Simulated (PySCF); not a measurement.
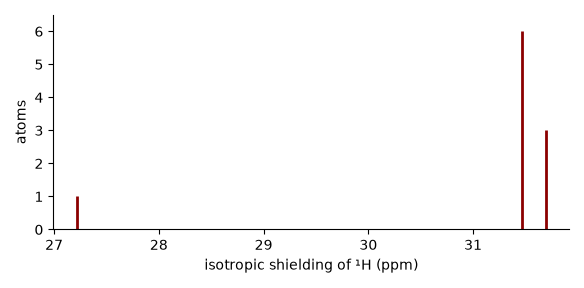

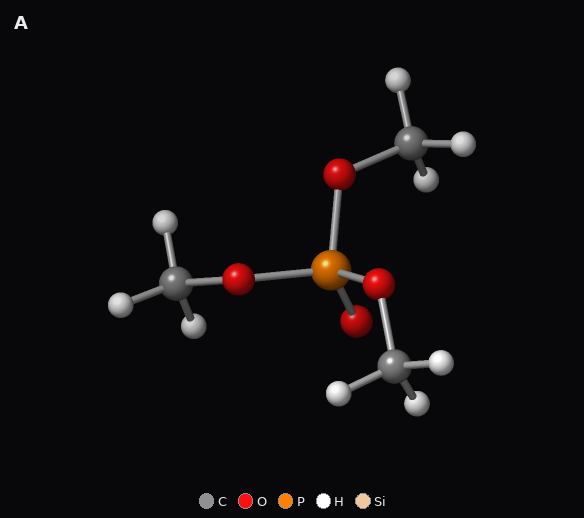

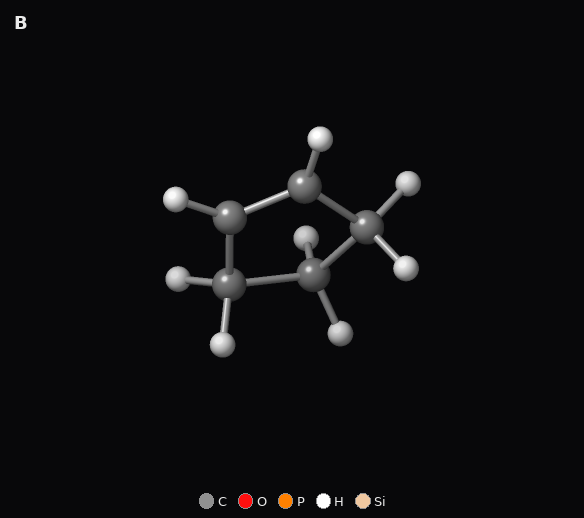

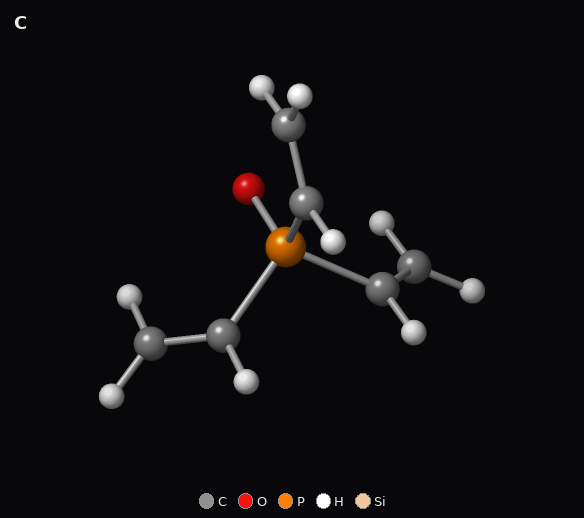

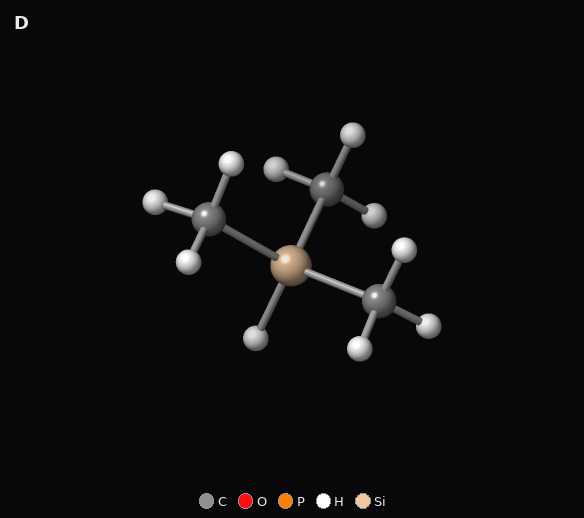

The sticks are computed shieldings of one of the molecules, for one fixed geometry (PBE0-D3(BJ)/def2-TZVP) with near-equal lines merged to their mean. Low shielding means a high chemical shift. Method: GIAO KT3/pcSseg-2 NMR shielding, non-relativistic, gas phase (PySCF 2.14.0).

Which molecule gives this pattern?

D, `C[SiH](C)C`. Its 10 H atoms give lines at 27.22, 31.47 (6 atoms), 31.69 (3 atoms) ppm.

Run times: 4 timed runs behind this (KT3/pcSseg-2 NMR shielding; inputs of 13 to 17 atoms) needed 53 s to 2.5 min of wall time each, on 2 threads of Intel Xeon at 2.7 GHz. The hosts were shared with other jobs, which can slow a run.
